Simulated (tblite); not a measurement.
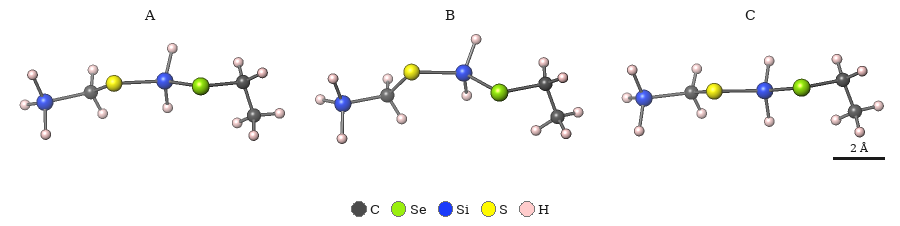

3 geometries from one relaxation of C₃H₁₂SSeSi₂, in shuffled order. The picture is a ball-and-stick view, seen face on.

Theory: GFN2-xTB geometry optimisation, gas phase (tblite 0.8.0). 

**Order the frames from highest to lowest energy.**

B, A, C. They are steps 0, 45, 152, at +42.3 kJ/mol, +4.41 kJ/mol relative to the last. The energy falls by 42.3 kJ/mol in 152 geometry steps. The largest move after the best rigid fit is that of an H atom, 1.21 Å. By element the largest moves are H 1.21 Å, S 0.87 Å, Si 0.76 Å, Se 0.43 Å, C 0.28 Å. Among the contacts that change: C–Si 1.860 → 1.908 Å, Se–Si 2.296 → 2.255 Å, C–Se 1.950 → 1.979 Å, C–H 1.116 → 1.088 Å. Bond angles that change, for instance: C–Se–Si 105.4° → 96.3°, Si–S–C 106.0° → 98.0°, C–C–Se 106.0° → 113.2°. Among other motions, groups turn about S–Si by about 55°, C–Si by about 35°, C–C by about 25°. The run took 2.7 s on 1 thread of Arm Neoverse N1, with other jobs on the host.
